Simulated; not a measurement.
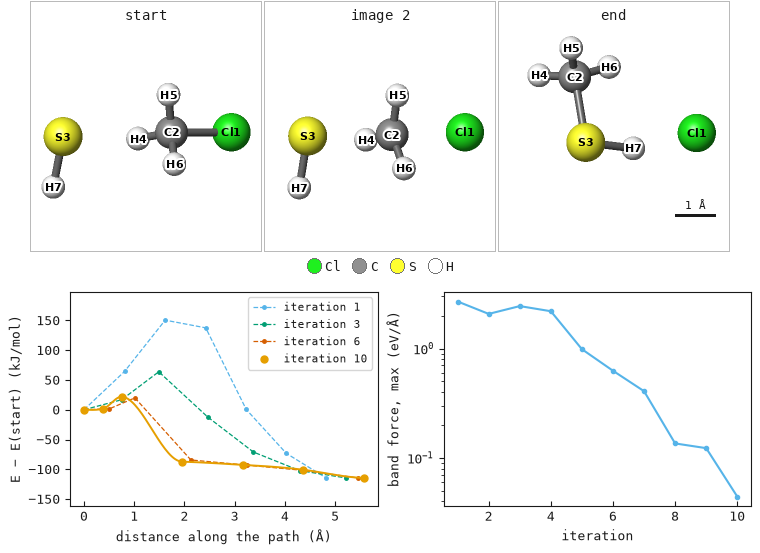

NEB run on CH4ClS (charge −1), made up of CH3Cl and HS. Images are numbered from 0 (start) to 6 (end). The plot follows the band through its iterations. A ball-and-stick model, seen at a tilt.

Method: RKS PBE0-D4/def2-SVPD.

The input:
```yaml
crystal:
  periodic: [false, false, false]
  atoms:
    - {symbol: Cl, position_ang: [-1.357673, 0.942781, 2.075105]}
    - {symbol: C, position_ang: [-0.513157, 0.171460, 0.657216]}
    - {symbol: S, position_ang: [1.055734, -1.122437, -1.902613]}
    - {symbol: H, position_ang: [-0.648397, 0.804222, -0.211952]}
    - {symbol: H, position_ang: [-0.956264, -0.802933, 0.487145]}
    - {symbol: H, position_ang: [0.539139, 0.070552, 0.895273]}
    - {symbol: H, position_ang: [1.880517, -0.063544, -2.000175]}
basis:
  gaussian: {orbitals: def2-SVPD}
total_charge: -1
hamiltonian: {xc: pbe0, dispersion: d4}
neb:
  images: 5
  climbing: immediate
  max_iterations: 60
  initial_path: idpp
  final_atoms:
    - {symbol: Cl, position_ang: [0.898053, 1.919388, 1.819956]}
    - {symbol: C, position_ang: [-0.557392, -0.596920, -0.348736]}
    - {symbol: S, position_ang: [1.074568, -0.076219, -0.935478]}
    - {symbol: H, position_ang: [-1.334389, -0.344869, -1.073298]}
    - {symbol: H, position_ang: [-0.578736, -1.672477, -0.161920]}
    - {symbol: H, position_ang: [-0.743993, -0.060468, 0.584169]}
    - {symbol: H, position_ang: [1.241790, 0.831666, 0.115308]}
```

Run as
```bash
dft run in.yaml --threads 2 --pin off --events-out ev --progress --plain --max-ram 4352MiB
```

How did the profile develop, and is the result final?

Answer. The run is converged, with reservations. The band converged in 10 iterations. The largest component of the band force went from 2.7 to 0.044 eV/Å. The climbing image converged on the top of the path. Its curvatures weren't checked. The largest force component is 0.29 eV/Å at the start and 0.22 eV/Å at the end; unless such forces sit on atoms held in place, that end is no minimum, and the barrier measured from it can be far off. The first iteration put the highest image at 150.4 kJ/mol. The energy climbs by 21.8 kJ/mol to image 2 and then falls by 136.4 kJ/mol, so the end point sits at −114.5 kJ/mol.

Limits of the set-up: the start holds two separate molecules, 3.1 Å apart at their closest, whose relative position is a soft coordinate.

Cost: 3.8 min on 2 threads of Intel Xeon Platinum 8259CL @ 2.50GHz, on a shared host.
